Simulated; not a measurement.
# The potential step between two gates: blue phosphorene under 1T-ZrO2, AB

Two oppositely charged gates put a neutral stack in a displacement field D. The voltage between them is D/ε₀ times an electrical distance, shorter than the real one because the stack screens.

How it was computed: unnamed code, plane waves with PAW datasets (the program's set soft_2), LDA; isolated slab, charged sheets 6 Å from the outer atoms behind model barriers, atoms held. Voltages count from the uncharged case.

| run | D/ε₀ (V/nm) | step in an electron's potential, upper less lower gate (eV) |
| --- | --- | --- |
| run 1 | −3.619 | −4.027 |
| run 2 | −1.810 | −2.014 |
| run 3 | 0.000 | 0.000 |
| run 4 | 1.810 | 2.013 |
| run 5 | 3.619 | 4.024 |
| run 6 | 5.428 | ? |

Q: Estimate the withheld value from the rows shown.

A least-squares line through the 5 rows shown has slope 1.1123 and intercept −0.0008; no row lies more than 0.001 eV off it. The size of the slope, 1.112 nm, is the electrical distance; the sheets are 1.787 nm apart, and screening reaches beyond the outer atoms. At 5.428 it gives 1.1123 × 5.428 + (−0.0008) = 6.037 eV, beyond the rows fitted. Rounding and scatter of the rows alone allow about ±0.002 eV there.

The run itself gives 6.032 eV: a miss of −0.005 eV, or 0.1 % of the value. Screening stays linear to within 1 % over this range.

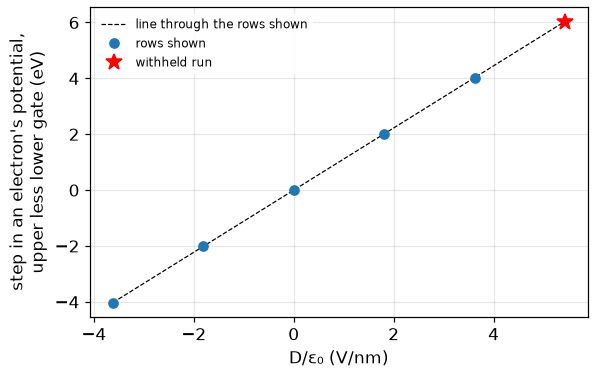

The fit and the withheld run.

**Limits.** The gates are model sheets, not atoms.

Wall times in the study that this comes from, which may hold more runs than are used here (LDA, ZrP2O2, 5 atoms, cutoff 420 eV), all on 4 threads of Arm Neoverse V1, shared host:

| run | k-mesh | runs | wall time |
| --- | --- | --- | --- |
| cell relaxation | 12×12×1 | 1 | 54 s |
| SCF, bands and DOS | 54×54×1 | 3 | 1.7 to 2 min each |
| SCF and bands | 54×54×1 | 3 | 1.9 to 2.1 min each |
